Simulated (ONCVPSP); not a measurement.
Er: pseudopotential generation

System: erbium (Er, Z = 68), core [Kr] 4d10, reference valence 4f12 5s2 5p6 6s1.5 6p0.5, valence charge 22.
Method: ONCV potential, PBE, scalar-relativistic, made with ONCVPSP 4.0.1.

## The input
```
# ATOM AND REFERENCE CONFIGURATION
# atsym  z   nc   nv     iexc    psfile
  Er 68.00    9    5        4      upf
#
#   n    l    f
    1    0    2.00
    2    0    2.00
    2    1    6.00
    3    0    2.00
    3    1    6.00
    3    2   10.00
    4    0    2.00
    4    1    6.00
    4    2   10.00
    4    3   12.00
    5    0    2.00
    5    1    6.00
    6    0    1.50
    6    1    0.50
#
# PSEUDOPOTENTIAL AND OPTIMIZATION
# lmax
    3
#
#   l,   rc,      ep,       ncon, nbas, qcut
    0    2.20    0.00    4    8    6.40
    1    2.85    0.00    4    7    4.20
    2    2.30    0.05    3    7    3.80
    3    0.90    0.00    4    9   21.50
#
# LOCAL POTENTIAL
# lloc, lpopt,  rc(5),   dvloc0
    3    5    0.90    0.00
#
# VANDERBILT-KLEINMAN-BYLANDER PROJECTORs
# l, nproj, debl
    0    2    2.00
    1    2    3.50
    2    2    0.40
    3    0    1.80
#
# MODEL CORE CHARGE
# icmod, fcfact, rcfact
    0    0.00    0.00
#
# LOG DERIVATIVE ANALYSIS
# epsh1, epsh2, depsh
   -3.00    5.00    0.02
#
# OUTPUT GRID
# rlmax, drl
    6.00    0.01
#
# TEST CONFIGURATIONS
# ncnf
    4
# nvcnf
#   n    l    f
    5
    4    3   12.00
    5    0    2.00
    5    1    6.00
    6    0    2.00
    6    1    0.00
#
    5
    4    3   12.00
    5    0    2.00
    5    1    6.00
    6    0    1.00
    6    1    0.00
#
    5
    4    3   12.00
    5    0    2.00
    5    1    6.00
    6    0    0.00
    6    1    0.00
#
    6
    4    3   11.00
    5    0    2.00
    5    1    6.00
    6    0    1.00
    6    1    0.00
    5    2    1.00
#
```

Run as:
```bash
oncvpsp.x < Er.dat > Er.out
```

## The program's output (extracts)
```
ONCVPSP  (Optimized Norm-Conservinng Vanderbilt PSeudopotential)
scalar-relativistic version 4.0.1

#   n    l    f        energy (Ha)
    1    0    2.00    -2.1085985E+03
    2    0    2.00    -3.5425612E+02
    2    1    6.00    -3.1329924E+02
    3    0    2.00    -7.9396582E+01
    3    1    6.00    -6.6940191E+01
    3    2   10.00    -5.1360472E+01
    4    0    2.00    -1.5683608E+01
    4    1    6.00    -1.1588023E+01
    4    2   10.00    -6.1048055E+00
    4    3   12.00    -1.4376825E-01
    5    0    2.00    -1.9353796E+00
    5    1    6.00    -9.9887490E-01
    6    0    1.50    -1.5729830E-01
    6    1    0.50    -5.4506680E-02

Reference configufation results
  iterations    43
  all-electron total energy (Ha)   -1.30863189D+04

Begin loop to  construct optimized pseudo wave functions
and semi-local pseudopoentials for all angular momenta

Calculating optimized projector #   1

 for l=   0

    Fraction of norm inside rc  0.971848
    Optimizing pswf for qcut=   6.41 a_B^-1,  ecut=  20.53 Ha
    Residual kinetic energy error=  7.69D-08 Ha

    Energy error per electron        Cutoff
         Ha          eV             Ha
         0.01000     0.27211        8.31
         0.00100     0.02721       12.09
         0.00010     0.00272       14.87
         0.00001     0.00027       16.90

Calculating optimized projector #   2

 for l=   0

    Fraction of norm inside rc  0.071931
    Optimizing pswf for qcut=   6.41 a_B^-1,  ecut=  20.53 Ha
    Residual kinetic energy error=  1.84D-07 Ha

    Energy error per electron        Cutoff
         Ha          eV             Ha
         0.01000     0.27211        3.10
         0.00100     0.02721       10.79
         0.00010     0.00272       14.38
         0.00001     0.00027       17.01

Calculating optimized projector #   1

 for l=   1

    Fraction of norm inside rc  0.979584
    Optimizing pswf for qcut=   4.19 a_B^-1,  ecut=   8.80 Ha
    Residual kinetic energy error=  3.62D-05 Ha

    Energy error per electron        Cutoff
         Ha          eV             Ha
         0.01000     0.27211        5.54
         0.00100     0.02721        6.98
         0.00010     0.00272        8.50
         0.00001     0.00027       15.43

Calculating optimized projector #   2

 for l=   1

    Fraction of norm inside rc  0.052795
    Optimizing pswf for qcut=   4.19 a_B^-1,  ecut=   8.80 Ha
    Residual kinetic energy error=  5.22D-06 Ha

    Energy error per electron        Cutoff
         Ha          eV             Ha
         0.01000     0.27211        3.58
         0.00100     0.02721        5.62
         0.00010     0.00272        7.15
         0.00001     0.00027        8.71

WARNING wellstate: moderately localized bound state found for n= 5 l=  2
WARNING scattering state with energy  0.05000000
WARNING will be used for the first projector

   Wellstate for l =  2  n =  6
     eigenvalue =   0.0500
     asymptotic potential =   0.5500
     half-point radius = 23.5923

   Wellstate for l =  2  n =  6
     eigenvalue =   0.4500
     asymptotic potential =   0.9500
     half-point radius =  5.6255

Calculating optimized projector #   1

 for l=   2

    Fraction of norm inside rc  0.073672
    Optimizing pswf for qcut=   3.81 a_B^-1,  ecut=   7.24 Ha
    Residual kinetic energy error=  3.48D-04 Ha

    Energy error per electron        Cutoff
         Ha          eV             Ha
         0.01000     0.27211        3.99
         0.00100     0.02721        6.33
         0.00010     0.00272       12.82
         0.00001     0.00027       35.90

Calculating optimized projector #   2

 for l=   2

    Fraction of norm inside rc  0.222486
    Optimizing pswf for qcut=   3.81 a_B^-1,  ecut=   7.24 Ha
    Residual kinetic energy error=  2.32D-03 Ha

    Energy error per electron        Cutoff
         Ha          eV             Ha
         0.01000     0.27211        5.96
         0.00100     0.02721        7.97
         0.00010     0.00272       22.68
         0.00001     0.00027       57.76

Calculating optimized projector #   1

 for l=   3

    Fraction of norm inside rc  0.678996
    Optimizing pswf for qcut=  21.51 a_B^-1,  ecut= 231.40 Ha
    Residual kinetic energy error=  7.33D-05 Ha

    Energy error per electron        Cutoff
         Ha          eV             Ha
         0.01000     0.27211      150.26
         0.00100     0.02721      173.91
         0.00010     0.00272      201.52

Construct Vanderbilt / Kleinmman-Bylander projectors

B matrix Hermiticity error, ll=   0
   1   2    1.5210E-04

  Orthonormal projector coefficients  3.6065E+01  1.4918E+00

B matrix Hermiticity error, ll=   1
   1   2    4.2906E-05

  Orthonormal projector coefficients -1.4141E+02  5.6927E+00

B matrix Hermiticity error, ll=   2
   1   2   -1.0230E-05

  Orthonormal projector coefficients  8.3908E+00 -6.2605E+00

Pseudoatom total energy -192.266211

Diagnostic tests using Vanderbilt-Kleinman-Bylander pseudopotentials
  1 or more projectors used as specified by nproj input data

   l    rcore       rmatch      e in        delta e   norm test  slope test

   0   2.2029490   2.2698353  -1.9353796   0.0000007   1.0001324   1.0001212
   0   2.2029490   2.2698353  -0.1572983   0.0000010   1.0000240   1.0000208

   1   2.8662601   2.9532860  -0.9988749   0.0002312   0.9975452   0.9976896
   1   2.8662601   2.9532860  -0.0545067   0.0000010   1.0000344   1.0000158

   2   2.3109380   2.3811031   0.0500000  -0.0001079   1.0000581   1.0000581
   2   2.3109380   2.3811031   0.4500000  -0.0000756   1.0000554   1.0000554

   3   0.9034525   0.9308833  -0.1437682   0.0000640   0.9999780   0.9998856

 Testing for bound ghosts
   n   l    E NL Schr. Eq   E Basis Diag.   E Cutoff

       0                      -33.739974     54.60  WARNING - GHOST(-)
   1   0       -1.935379       -1.931348     54.60
   2   0       -0.157297       -0.130946     54.60

       1                     -169.650255     27.40  WARNING - GHOST(-)
       1                       -1.046128     27.40  WARNING - GHOST(-)
   2   1       -0.998644       -0.994384     27.40
   3   1       -0.054506       -0.031869     27.40

       2                      -12.765790     48.28  WARNING - GHOST(-)
   3   2       -0.053701       -0.040470     48.28

 Testing for highly-localized positive-energy ghosts
       l    <radius>/rc     E Basis Diag.   E Cutoff

       0        0.250157        0.885661     54.60  WARNING - GHOST(+)

Test configuration 0

   n   l     f        eae           eps        diff
   1   0  2.0000-2108.59853193
   2   0  2.0000 -354.25612114
   2   1  6.0000 -313.29923546
   3   0  2.0000  -79.39658206
   3   1  6.0000  -66.94019080
   3   2 10.0000  -51.36047218
   4   0  2.0000  -15.68360780
   4   1  6.0000  -11.58802336
   4   2 10.0000   -6.10480546
   4   3 12.0000   -0.14376825   -0.14370428    6.40D-05
   5   0  2.0000   -1.93537957   -1.93537885    7.20D-07
   5   1  6.0000   -0.99887490   -0.99864373    2.31D-04
   6   0  1.5000   -0.15729830   -0.15729734    9.57D-07
   6   1  0.5000   -0.05450668   -0.05450573    9.51D-07

    Total energies and differences
      AE_ref= -1.30863189D+04  AE_tst= -1.30863189D+04  dif=  0.00D+00
      PS_ref= -1.92266211D+02  PS_tst= -1.92266211D+02  dif=  5.66D-11
      PSP excitation error= -5.66D-11

Test configuration 1

psatom: WARNING lschvkbb convergence error n,l,iter=   2   1   9
ea(ii),et,emin,emax -9.950548E-01 -1.039955E+00 -1.039955E+00 -1.039955E+00
run_config: WARNING for fully non-local PS atom, stg. 1
 WARNING no output for configuration 2

Test configuration 2

   n   l     f        eae           eps        diff
   1   0  2.0000-2108.81267531
   2   0  2.0000 -354.46951302
   2   1  6.0000 -313.51273759
   3   0  2.0000  -79.60899947
   3   1  6.0000  -67.15262835
   3   2 10.0000  -51.57299506
   4   0  2.0000  -15.89635261
   4   1  6.0000  -11.80091098
   4   2 10.0000   -6.31788778
   4   3 12.0000   -0.35717250   -0.37995945   -2.28D-02
   5   0  2.0000   -2.15041542   -2.15619101   -5.78D-03
   5   1  6.0000   -1.21359491   -1.21214552    1.45D-03
   6   0  1.0000   -0.33288333   -0.33172148    1.16D-03

    Total energies and differences
      AE_ref= -1.30863189D+04  AE_tst= -1.30861342D+04  dif=  1.85D-01
      PS_ref= -1.92266211D+02  PS_tst= -1.92081431D+02  dif=  1.85D-01
      PSP excitation error= -4.77D-05

Test configuration 3

psatom: WARNING lschvkbb convergence error n,l,iter=   2   1  48
ea(ii),et,emin,emax -1.428129E+00 -1.485190E+00 -1.485190E+00 -1.485190E+00
run_config: WARNING for fully non-local PS atom, stg. 1
 WARNING no output for configuration 4

Test configuration 4

psatom: WARNING lschvkbb convergence error n,l,iter=   4   3   4
ea(ii),et,emin,emax -1.572346E-01 -1.729581E-01 -1.729581E-01 -1.729581E-01
run_config: WARNING for fully non-local PS atom, stg. 1
 WARNING no output for configuration 5
```

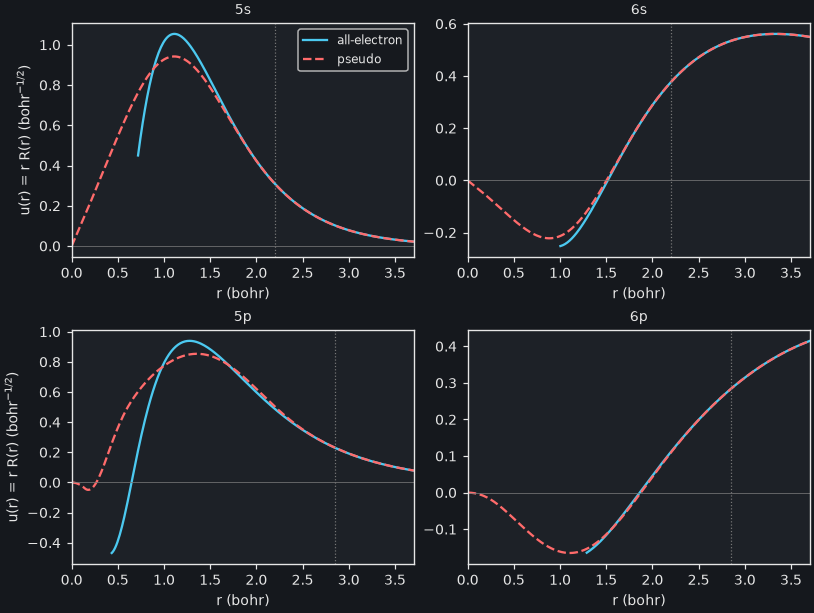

Fig. 1: All-electron valence functions (solid) with their pseudo partners (dashed). Dotted lines mark the matching radii. The innermost oscillations of some all-electron curves aren't drawn. Pseudo-waves: 5s has no node; 6s has a node at about 1.5 bohr; 5p has a node at about 0.3 bohr; 6p has a node at about 1.9 bohr. A node in 6s and 6p is expected, since a lower shell of the same l is also in the valence and the two must stay orthogonal. The node in 5p is a flaw: the lowest valence state of a channel should be nodeless.

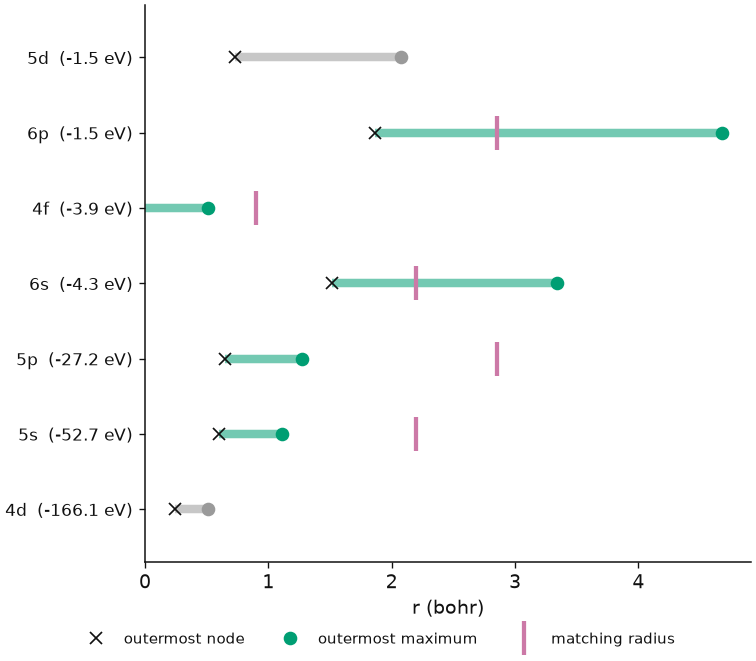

Fig. 2: Outer shells of the all-electron reference atom: each bar runs from the outermost node (or the nucleus) to the outermost maximum of u(r); the tick is the radius chosen for the pseudo-wave. Shells without a tick have no pseudo-wave of their own. Levels, nodes and maxima are from ld1.x, scalar-relativistic.

- Radii against the shells: 5s: 2.20 bohr, outside the maximum; 5p: 2.85 bohr, outside the maximum; 6s: 2.20 bohr, between node and maximum; 4f: 0.90 bohr, outside the maximum; 6p: 2.85 bohr, between node and maximum.

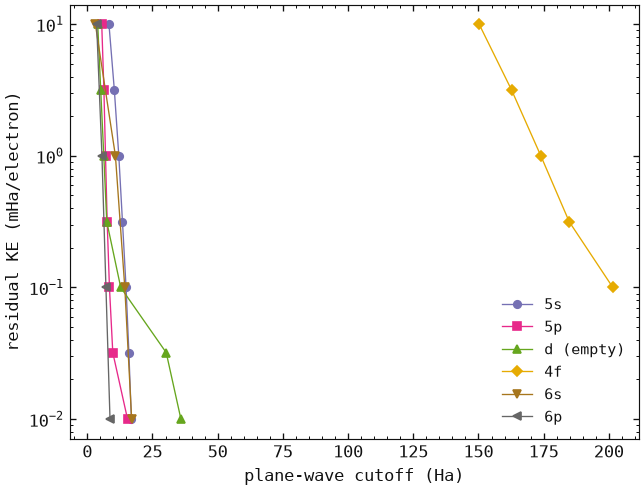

Fig. 3: Residual kinetic energy of the pseudo-waves (the first of each channel, and further valence shells) beyond the plane-wave cutoff, as the generator prints it.

- Cutoffs for 1 mHa per electron: 4f: 174 Ha; 5s: 12 Ha; 6s: 11 Ha; 5p: 7.0 Ha; d (empty): 6.3 Ha; 6p: 5.6 Ha.
- Cutoffs for the occupied states: 174 Ha for 1 mHa and 202 Ha for 0.1 mHa per electron. The first is set by 4f.
- Hardest wave at 1 mHa per electron: 4f, with rc = 0.90 bohr and qcut = 21.5 1/bohr. The optimisation minimises, but can't always remove, the kinetic energy above qcut²/2 = 231.1 Ha, and a larger rc would as a rule soften the wave at some cost in transferability. The potential isn't sound: its ghost test gives GHOST(-) flagged for s at -918.1 eV, p at -4616.4 eV, p at -28.5 eV, d at -347.4 eV; GHOST(+) flagged for s at 24.1 eV.

## Results in brief

- outcome: generated, with a ghost state
- cutoffs needed: 174 Ha and 202 Ha (the cutoffs at which the residual kinetic energy of the hardest occupied pseudo-wave falls to 1 and 0.1 mHa per electron)
- ghost test: GHOST(-) flagged for s at -918.1 eV, p at -4616.4 eV, p at -28.5 eV, d at -347.4 eV; GHOST(+) flagged for s at 24.1 eV
- configuration tests: 3 of 4 tests not solved
- largest excitation error among the tests solved: -1.3 meV (all-electron minus pseudo) for 4f12 5s2 5p6 6s1 6p0
- clearest signs, in the scattering phases, of states that the all-electron atom lacks: s near 0.9 Ha
- range over which the phases arctan(r R′/R) at the test radius agree within 0.05 rad (a looser test near the poles than one of phase shifts): s: up to about 0.7 Ha; d: up to about 2.4 Ha; f: up to about 4.2 Ha; p: not judged, the stored energies step over a narrow level
- hardware: 1 CPU thread, shared host
- wall time: 6.3 s

## Notes

The potential has a bound ghost state, so it can't be used as it stands. Warnings of the program, in the generation or the tests: wellstate: moderately localized bound state found for n= 5 l= 2.
